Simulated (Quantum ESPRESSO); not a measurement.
# How the atoms of ZnH₂ vibrate

ZnH₂, trigonal, space group P3̄m1 (No. 164). Drawn are two of the zone-centre modes. The arrows give direction and relative size of each atom's displacement. Modes computed with PBEsol in Quantum ESPRESSO (a plane-wave cutoff of 612 eV and 9 × 9 × 6 k-points), at the computed lattice constants.

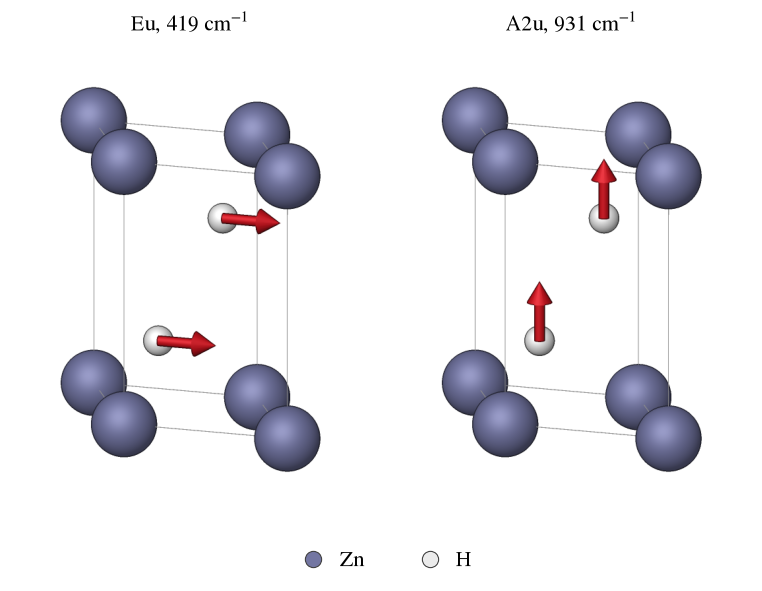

The Eu mode at 419 cm⁻¹ is twofold, so the motion can also point elsewhere; in it H has 97 % of the kinetic energy. It absorbs infrared light. The A2u mode at 931 cm⁻¹: H has 97 % of the kinetic energy. It absorbs infrared light. The electric field that a polar vibration sets up near the zone centre splits off a longitudinal mode at a higher frequency, which isn't drawn here.

The structure was drawn up for calculations; no measured crystal of this kind stands behind it.

Wall times in the study that this comes from, which may hold more runs than are used here (PBEsol, ZnH2, 3 atoms, k-mesh 9×9×6, cutoff 45 Ry), on shared hosts:

| program | run | hardware | wall time |
| --- | --- | --- | --- |
| Quantum ESPRESSO's pw.x | SCF | 4 MPI ranks of Intel Xeon Platinum 8375C at 2.90GHz (Ice Lake) | 5.7 s |
| Quantum ESPRESSO's ph.x | phonons by linear response | 4 MPI ranks of Intel Xeon Platinum 8375C at 2.90GHz (Ice Lake) | 77 s |
| Quantum ESPRESSO's dynmat.x | zone-centre modes, IR and Raman | 1 thread of Intel Xeon Platinum 8375C at 2.90GHz (Ice Lake) | 0.66 s |

Each time is that of one step. Some steps read the files of earlier runs, which need not all be listed here.

[This study's Quantum ESPRESSO runs used version 7.5.]
